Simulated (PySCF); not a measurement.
# Run report: Si2H3ClO, geometry relaxation

System: Si2H3ClO.
Method: RKS PBE-D4/def2-SVP, density fitting (PySCF 2.14.0).

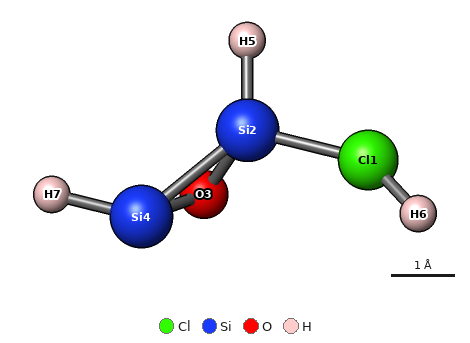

*The structure as given in the input (ball-and-stick view, seen at a tilt; atoms are numbered from 1 in the order of the input).*

Bond lengths as drawn: Cl–H 1.33 Å, Cl–Si 2.04 Å, H–Si 1.48 Å, O–Si 1.68 to 1.71 Å and Si–Si 2.19 Å.

## The input
```python
import json, numpy as np
from pyscf import gto, scf, dft, mp, cc
EV, BOHR = 27.211386245988, 0.529177210903
mol = gto.M(atom="""
Cl -1.010868 -2.506403 0.286993
Si 0.053692 -0.934478 -0.463538
O -0.824133 0.482569 -0.634586
Si 0.281120 0.983256 0.563419
H 0.704134 -1.404869 -1.703832
H -1.604274 -3.029745 1.356049
H 1.172574 2.089122 0.136443
""", basis="def2-svp", charge=0, spin=0, max_memory=4335, verbose=0)
def mean_field(mol, dm=None):
    mf = dft.RKS(mol, xc="pbe").density_fit()
    mf.conv_tol = 1e-9; mf.grids.level = 4
    mf.kernel(dm0=dm)
    if not mf.converged: mf = mf.newton().run(mf.mo_coeff, mf.mo_occ)
    assert mf.converged
    return mf
def d4(mol):
    from pyscf.dispersion.dftd4 import DFTD4Dispersion
    real = gto.M(atom=[(mol.atom_pure_symbol(i), mol.atom_coord(i)) for i in range(7)], unit='B', charge=mol.charge, spin=None, basis='def2-svp', verbose=0)
    r = DFTD4Dispersion(real, xc="pbe", atm=True).get_dispersion(grad=True); return r["energy"], r["gradient"]
def energy_and_gradient(mol, dm=None):
    mf = mean_field(mol, dm); e, g = d4(mol)
    return mf, (mf.e_tot + e) * EV, (mf.nuc_grad_method().kernel()[:7] + g) * EV / BOHR
out = {}
# rational-function steps on a BFGS-updated Hessian; the first Hessian (eV/A^2) comes from GFN2-xTB
H = np.load("h0.npy"); x = mol.atom_coords(unit="A").ravel(); dm = old = None; trust = 0.2; steps = []
for it in range(90):
    mol.set_geom_(x.reshape(-1, 3), unit="A"); mf, e, g = energy_and_gradient(mol, dm); g = g.ravel(); dm = mf.make_rdm1()
    print(f"relax step {it + 1}: E = {e:.6f} eV, largest force component {abs(g).max():.4f} eV/A", flush=True); steps.append([e, x.reshape(-1, 3).tolist(), (-g).reshape(-1, 3).tolist()])
    if abs(g).max() < 0.03: out['converged'] = True; break
    if old is not None:
        s, z = x - old[0], g - old[1]
        if s @ z > 1e-8: H = H + np.outer(z, z) / (s @ z) - np.outer(H @ s, H @ s) / (s @ H @ s)
        trust = max(0.03, trust / 2) if e > old[2] + 1e-4 else min(0.35, trust * 1.3)
    w, V = np.linalg.eigh(H); w = np.maximum(abs(w), 0.08); f = V.T @ g; M = np.diag(np.append(w, 0.0)); M[-1, :-1] = M[:-1, -1] = f
    dx = V @ (-f / (w - np.linalg.eigvalsh(M)[0])); big = np.linalg.norm(dx.reshape(-1, 3), axis=1).max(); dx *= min(1, trust / big)
    old = (x, g, e); x = x + dx
out.update(energy=e, forces=steps[-1][2], positions=steps[-1][1], steps=steps)
out['s2'] = mf.spin_square()[0]; out['nelec'] = mol.nelec
print(f"Total energy {out['energy']:.6f} eV, <S^2> {out['s2']:.4f}")
json.dump(out, open("out.json", "w"), default=float)
```

Run as:
```bash
OMP_NUM_THREADS=2 python run.py
```

## Log
```
relax step 1: E = -30340.796196 eV, largest force component 2.9202 eV/A
relax step 2: E = -30344.389960 eV, largest force component 3.4257 eV/A
relax step 3: E = -30345.395824 eV, largest force component 1.6714 eV/A
relax step 4: E = -30345.852786 eV, largest force component 2.0576 eV/A
relax step 5: E = -30346.055891 eV, largest force component 2.7160 eV/A
relax step 6: E = -30346.140224 eV, largest force component 2.1545 eV/A
relax step 7: E = -30346.234782 eV, largest force component 1.6714 eV/A
relax step 8: E = -30346.293953 eV, largest force component 1.8246 eV/A
relax step 9: E = -30346.348745 eV, largest force component 1.5672 eV/A
relax step 10: E = -30346.260082 eV, largest force component 1.8769 eV/A
relax step 11: E = -30346.471006 eV, largest force component 0.7185 eV/A
relax step 12: E = -30346.472444 eV, largest force component 1.0064 eV/A
relax step 13: E = -30346.531405 eV, largest force component 0.3767 eV/A
relax step 14: E = -30346.551129 eV, largest force component 0.3243 eV/A
relax step 15: E = -30346.567391 eV, largest force component 0.5602 eV/A
relax step 16: E = -30346.578305 eV, largest force component 0.3603 eV/A
relax step 17: E = -30346.585734 eV, largest force component 0.1997 eV/A
relax step 18: E = -30346.594422 eV, largest force component 0.1884 eV/A
relax step 19: E = -30346.606593 eV, largest force component 0.1529 eV/A
relax step 20: E = -30346.640949 eV, largest force component 0.2535 eV/A
relax step 21: E = -30346.656965 eV, largest force component 0.3963 eV/A
relax step 22: E = -30346.660247 eV, largest force component 0.6090 eV/A
relax step 23: E = -30346.669945 eV, largest force component 0.3517 eV/A
relax step 24: E = -30346.679568 eV, largest force component 0.2697 eV/A
relax step 25: E = -30346.688552 eV, largest force component 0.1907 eV/A
relax step 26: E = -30346.693473 eV, largest force component 0.1137 eV/A
relax step 27: E = -30346.697916 eV, largest force component 0.1997 eV/A
relax step 28: E = -30346.704512 eV, largest force component 0.2330 eV/A
relax step 29: E = -30346.715810 eV, largest force component 0.3130 eV/A
relax step 30: E = -30346.735750 eV, largest force component 0.2984 eV/A
relax step 31: E = -30346.769084 eV, largest force component 0.2076 eV/A
relax step 32: E = -30346.775509 eV, largest force component 0.4679 eV/A
relax step 33: E = -30346.760862 eV, largest force component 0.8806 eV/A
relax step 34: E = -30346.799825 eV, largest force component 0.2459 eV/A
relax step 35: E = -30346.803748 eV, largest force component 0.2130 eV/A
relax step 36: E = -30346.811858 eV, largest force component 0.2559 eV/A
relax step 37: E = -30346.825465 eV, largest force component 0.3567 eV/A
relax step 38: E = -30346.836049 eV, largest force component 0.4989 eV/A
relax step 39: E = -30346.843282 eV, largest force component 0.4361 eV/A
relax step 40: E = -30346.868636 eV, largest force component 0.2473 eV/A
relax step 41: E = -30346.898965 eV, largest force component 0.9352 eV/A
relax step 42: E = -30346.888175 eV, largest force component 0.7212 eV/A
relax step 43: E = -30346.965749 eV, largest force component 0.5403 eV/A
relax step 44: E = -30346.924428 eV, largest force component 1.7861 eV/A
relax step 45: E = -30347.044778 eV, largest force component 0.7351 eV/A
relax step 46: E = -30347.116665 eV, largest force component 0.8677 eV/A
relax step 47: E = -30347.307083 eV, largest force component 1.4204 eV/A
relax step 48: E = -30347.626162 eV, largest force component 1.7901 eV/A
relax step 49: E = -30348.081801 eV, largest force component 1.5936 eV/A
relax step 50: E = -30348.169942 eV, largest force component 4.2468 eV/A
relax step 51: E = -30348.435160 eV, largest force component 1.9249 eV/A
relax step 52: E = -30347.841497 eV, largest force component 4.2932 eV/A
relax step 53: E = -30348.673762 eV, largest force component 1.3896 eV/A
relax step 54: E = -30348.580140 eV, largest force component 3.8989 eV/A
relax step 55: E = -30348.812693 eV, largest force component 1.9796 eV/A
relax step 56: E = -30348.913052 eV, largest force component 1.1454 eV/A
relax step 57: E = -30348.986689 eV, largest force component 0.8453 eV/A
relax step 58: E = -30349.071973 eV, largest force component 1.1591 eV/A
relax step 59: E = -30349.183812 eV, largest force component 0.9433 eV/A
relax step 60: E = -30349.306329 eV, largest force component 1.0766 eV/A
relax step 61: E = -30349.414752 eV, largest force component 0.5722 eV/A
relax step 62: E = -30349.512913 eV, largest force component 0.4364 eV/A
relax step 63: E = -30349.515100 eV, largest force component 0.7804 eV/A
relax step 64: E = -30349.549876 eV, largest force component 0.7063 eV/A
relax step 65: E = -30349.541750 eV, largest force component 0.6521 eV/A
relax step 66: E = -30349.565608 eV, largest force component 0.3067 eV/A
relax step 67: E = -30349.567480 eV, largest force component 0.4976 eV/A
relax step 68: E = -30349.574672 eV, largest force component 0.0691 eV/A
relax step 69: E = -30349.575811 eV, largest force component 0.0782 eV/A
relax step 70: E = -30349.576931 eV, largest force component 0.0425 eV/A
relax step 71: E = -30349.577253 eV, largest force component 0.0183 eV/A
```

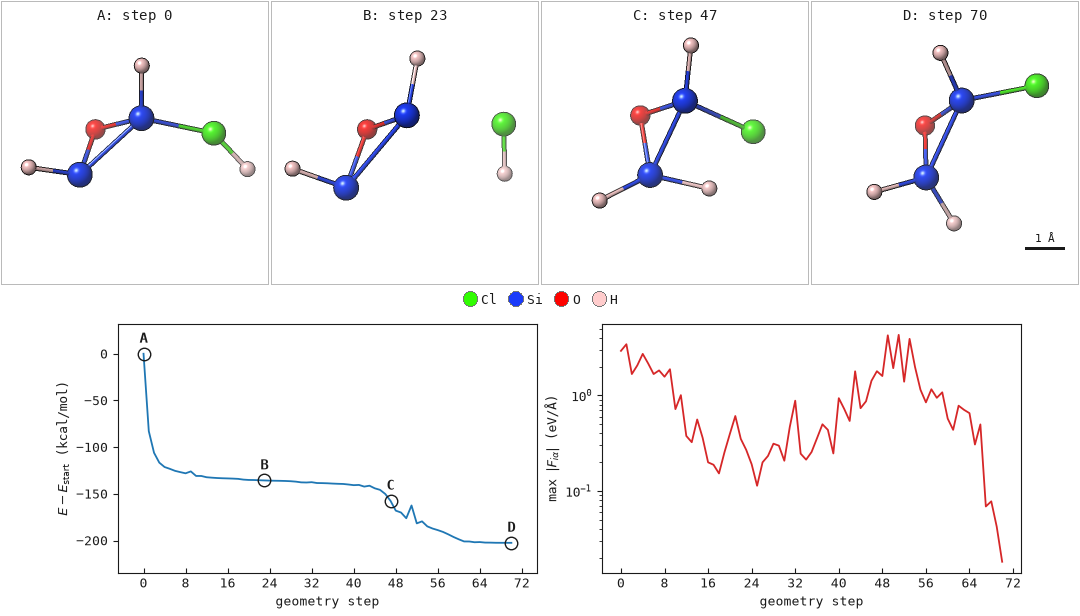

*Frames of the relaxation (ball-and-stick view, seen at a tilt) above the curves, on which the letters mark them (the first geometry is step 0 here and step 1 in the log).*

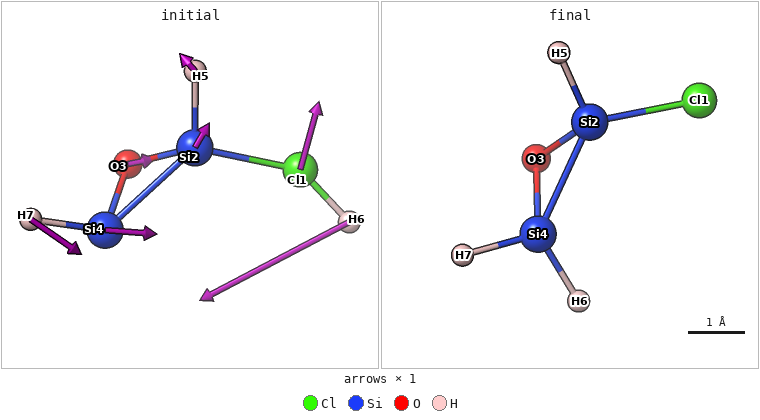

*Before (left) and after (right) the relaxation, at one scale (ball-and-stick view, seen at a tilt). The pink arrows give the displacements, at true length.*

H6 moves most after the best rigid fit: 3.07 Å. By element the largest moves are H 3.07 Å, Cl 1.30 Å, Si 0.97 Å, O 0.54 Å. Among the contacts that change: Si4–H6 4.504 → 1.501 Å, Cl1–H6 1.330 → 4.205 Å, O3–Si4 1.705 → 1.755 Å, Si2–O3 1.676 → 1.719 Å. New bonds form: Si4–H6 (4.50 → 1.50 Å). Bonds break: Cl1–H6 (1.33 → 4.20 Å). Over 70 geometry steps the energy falls by 202.5 kcal/mol. Largest force component: 2.9 eV/Å at the start, 0.018 eV/Å at the end. (Atoms are counted from 1 in the order of the input.)

```
Total energy -30349.577253 eV, <S^2> 0.0000
```

## Trajectory as extended XYZ (Å, eV, eV/Å), 14 of the 71 frames kept, from step=1 to step=71
```
7
Properties=species:S:1:pos:R:3:forces:R:3 step=1 energy=-30340.79620
Cl   -1.0109   -2.5064    0.2870   -0.7849  -1.6561   0.7717
Si    0.0537   -0.9345   -0.4635    2.0814  -1.5068  -1.9478
O    -0.8241    0.4826   -0.6346   -0.4940   2.8327  -0.3752
Si    0.2811    0.9833    0.5634    1.4405   1.1314   0.5471
H     0.7041   -1.4049   -1.7038    1.3132   0.6577  -1.8049
H    -1.6043   -3.0297    1.3560   -2.8345  -2.9202   2.8263
H     1.1726    2.0891    0.1364   -0.7207   1.4612  -0.0159
7
Properties=species:S:1:pos:R:3:forces:R:3 step=6 energy=-30346.14022
Cl   -0.9828   -2.9762    0.6289   -2.1545  -0.0367   1.9963
Si    0.4894   -0.9091   -0.6681    0.8436  -0.4355  -0.2344
O    -0.4498    0.4552   -0.7752   -0.3800   0.4609   0.0129
Si    0.2661    1.0791    0.7671   -0.0841   0.2830  -0.0273
H     0.5674   -1.3810   -2.1520   -0.2579   0.0472   0.2150
H    -2.0704   -2.9366    1.6157    2.0852  -0.0253  -2.0066
H     0.9515    2.3494    0.1253   -0.0521  -0.2931   0.0441
7
Properties=species:S:1:pos:R:3:forces:R:3 step=12 energy=-30346.47244
Cl   -1.1995   -3.0470    0.5721    0.6004  -0.1534  -1.0064
Si    0.5447   -0.8282   -0.6519    0.6424  -0.5148  -0.0798
O    -0.3992    0.5183   -0.7827   -0.5331   0.7494   0.0870
Si    0.2165    1.1959    0.7844   -0.0710  -0.0476  -0.0757
H     0.4414   -1.3500   -2.1085   -0.0530  -0.0981   0.1713
H    -1.9278   -3.1127    1.6067   -0.6062   0.1128   0.9100
H     1.0941    2.3091    0.1319    0.0203  -0.0469  -0.0065
7
Properties=species:S:1:pos:R:3:forces:R:3 step=17 energy=-30346.58573
Cl   -1.1716   -3.3339    0.3595   -0.0355   0.1171   0.0526
Si    0.6299   -0.7695   -0.5673    0.0126  -0.1441   0.0968
O    -0.4213    0.5411   -0.6544   -0.1761  -0.1473  -0.1375
Si    0.1996    1.2858    0.8410    0.0632   0.1997   0.1077
H     0.4040   -1.3953   -1.9519   -0.0204  -0.0067  -0.0388
H    -1.8541   -3.0171    1.4255    0.1408   0.0421  -0.1427
H     0.9781    2.4385    0.1202    0.0147  -0.0602   0.0630
7
Properties=species:S:1:pos:R:3:forces:R:3 step=23 energy=-30346.66995
Cl   -1.0657   -3.0859    0.3119    0.1236  -0.0957  -0.3517
Si    0.6352   -0.8695   -0.4186   -0.1745   0.1588   0.0597
O    -0.5848    0.2966   -0.5848    0.2020  -0.1287   0.1239
Si    0.0496    1.2913    0.7715   -0.0182   0.0770  -0.3283
H     0.5505   -1.5729   -1.7775   -0.0329  -0.0271  -0.0482
H    -1.4483   -2.7012    1.4811   -0.0608   0.1668   0.3294
H     0.6203    2.4347   -0.1600   -0.0371  -0.1513   0.2164
7
Properties=species:S:1:pos:R:3:forces:R:3 step=28 energy=-30346.70451
Cl   -1.1014   -2.9531    0.3120   -0.0949   0.0153   0.2330
Si    0.6192   -0.9405   -0.4679    0.0198   0.1318   0.0659
O    -0.5395    0.2738   -0.6668   -0.0747  -0.0159  -0.0605
Si   -0.0519    1.1691    0.7927    0.1306   0.0724  -0.1232
H     0.5103   -1.6630   -1.8169    0.0225  -0.0015  -0.0227
H    -1.3135   -2.5317    1.5342    0.0792  -0.0220  -0.2174
H     0.7382    2.3211    0.0533   -0.0821  -0.1803   0.1262
7
Properties=species:S:1:pos:R:3:forces:R:3 step=33 energy=-30346.76086
Cl   -1.3693   -2.7398    0.2093   -0.0083  -0.0164  -0.0227
Si    0.4542   -0.8738   -0.5573   -0.0555   0.2124  -0.0913
O    -0.5539    0.4302   -0.8356    0.2209  -0.1537   0.2645
Si   -0.0076    0.8602    0.9199   -0.8806  -0.4248   0.1592
H     0.6109   -1.6073   -1.8626    0.0106  -0.1579  -0.1850
H    -1.4881   -1.9759    1.2631   -0.0056   0.0712   0.0647
H     1.2201    1.6287    0.5434    0.7203   0.4682  -0.1899
7
Properties=species:S:1:pos:R:3:forces:R:3 step=39 energy=-30346.84328
Cl   -1.3121   -2.5214    0.2280   -0.3027  -0.3488  -0.0106
Si    0.5395   -1.0180   -0.7400   -0.1002   0.0293  -0.2563
O    -0.4732    0.3336   -0.7222    0.0143  -0.1030   0.0282
Si   -0.0180    0.4311    1.0286    0.3315   0.4361  -0.1489
H     0.4175   -1.6046   -2.1533    0.1153   0.0827   0.1662
H    -1.2743   -1.5269    1.1597    0.2293   0.1702   0.0366
H     1.0998    1.5349    0.9154   -0.2872  -0.2682   0.1849
7
Properties=species:S:1:pos:R:3:forces:R:3 step=44 energy=-30346.92443
Cl   -1.1806   -2.5089    0.2239   -0.2026  -1.2033  -1.1290
Si    0.3711   -1.0202   -0.8742   -0.3412  -0.4528  -0.6195
O    -0.6934    0.2872   -0.6478    0.1518   0.2594   0.1766
Si   -0.0378    0.1405    1.0186    0.8967   1.7861  -0.6350
H     0.3777   -1.3884   -2.3709    0.0682   0.0526   0.4646
H    -0.7452   -1.2875    1.1302   -0.2082  -0.0288   1.5226
H     0.8622    1.3977    1.1982   -0.3644  -0.4128   0.2194
7
Properties=species:S:1:pos:R:3:forces:R:3 step=49 energy=-30348.08180
Cl   -1.3524   -2.3873    0.2574   -0.1557  -1.0342  -1.0014
Si   -0.0238   -1.2165   -0.9529   -0.1627  -0.4945  -0.0462
O    -0.8457    0.2908   -0.7899    0.0765   0.2482   1.0083
Si    0.1730    0.1806    0.6861    1.0075   0.5986   0.4045
H     0.2484   -1.7328   -2.3067   -0.0965  -0.1333  -0.4135
H    -0.0655   -1.0353    1.6242   -0.2281   1.5936   0.4697
H     0.8394    1.5091    1.1645   -0.4413  -0.7798  -0.4223
7
Properties=species:S:1:pos:R:3:forces:R:3 step=55 energy=-30348.81269
Cl   -1.5651   -2.5247    0.2557    0.1713  -0.3115  -0.4842
Si   -0.2216   -1.4234   -0.9200   -0.1012   1.9796   1.5542
O    -0.7584    0.2658   -0.5943    0.3689  -1.1041  -0.2721
Si    0.5360    0.1824    0.5694   -0.8269  -0.6053  -0.4019
H    -0.1294   -1.8515   -2.3227   -0.0930  -0.0914  -0.4895
H     0.0859   -0.6124    1.7735    0.1474   0.4744   0.3510
H     1.0256    1.5738    0.9257    0.3334  -0.3409  -0.2581
7
Properties=species:S:1:pos:R:3:forces:R:3 step=60 energy=-30349.30633
Cl   -1.5669   -2.6082    0.4858    0.1183  -0.1147  -0.3894
Si   -0.4102   -1.3978   -0.7815   -0.0572  -1.0766   0.1612
O    -0.8912    0.1937   -0.5557   -0.2107   1.0373   0.1854
Si    0.5618    0.1435    0.4378    0.2449   0.2684   0.9453
H    -0.4275   -1.9115   -2.1735    0.0204  -0.0643  -0.1803
H     0.2349   -0.1723    1.9073    0.1272   0.3381  -0.4157
H     1.4894    1.3554    0.3808   -0.2430  -0.3884  -0.3070
7
Properties=species:S:1:pos:R:3:forces:R:3 step=66 energy=-30349.56561
Cl   -1.6956   -2.8564    0.4019    0.0880   0.0505  -0.1066
Si   -0.5571   -1.4392   -0.6089   -0.0018   0.0711  -0.0583
O    -1.0108    0.1801   -0.2561    0.3067  -0.0212   0.1305
Si    0.6132    0.1336    0.4535   -0.1387   0.1233  -0.2365
H    -0.5550   -1.7711   -2.0785   -0.0403  -0.0173   0.1750
H     0.6256    0.2256    1.9511   -0.0178   0.0278   0.0182
H     1.5715    1.1475   -0.1529   -0.1955  -0.2347   0.0784
7
Properties=species:S:1:pos:R:3:forces:R:3 step=71 energy=-30349.57725
Cl   -1.6935   -2.8549    0.4142   -0.0073  -0.0078   0.0042
Si   -0.5499   -1.4424   -0.5817    0.0183   0.0104  -0.0049
O    -0.9877    0.1871   -0.2523    0.0014  -0.0089  -0.0111
Si    0.6153    0.1358    0.4598   -0.0032   0.0040  -0.0042
H    -0.5543   -1.8017   -2.0353   -0.0090   0.0065   0.0079
H     0.6219    0.3004    1.9518    0.0033   0.0008   0.0042
H     1.5925    1.0731   -0.1923   -0.0031  -0.0054   0.0046
```

## Results in brief

- outcome: converged
- total energy: −30349.5773 eV
- largest force (length of the vector) at the end: 0.022 eV/Å
- hardware: 2 threads of Arm Neoverse V1, 23 GiB of memory available, shared host
- wall time: 12 min (CPU time 23 min)
- peak memory: 0.78 GiB
